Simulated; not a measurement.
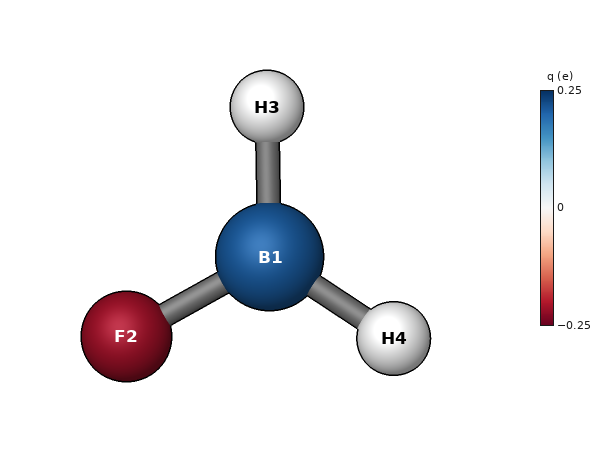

Atoms are coloured by their Mulliken charges. Computed geometry: PBE0-D4/def2-TZVP optimisation. Method: RKS PBE0-D4/def2-TZVP.

List the Mulliken charges.

```tsv
atom	value (e)
B1	0.21
F2	−0.21
H3	0.00
H4	0.00
```

Mulliken values depend strongly on the basis set and can even reverse the polarity of a bond.

The PBE0-D4/def2-TZVP vibrational analysis behind this (4 atoms in its input) took 4.4 s on 4 threads of Arm Neoverse V1. The host was shared, so the time is rough. The program was a development build.
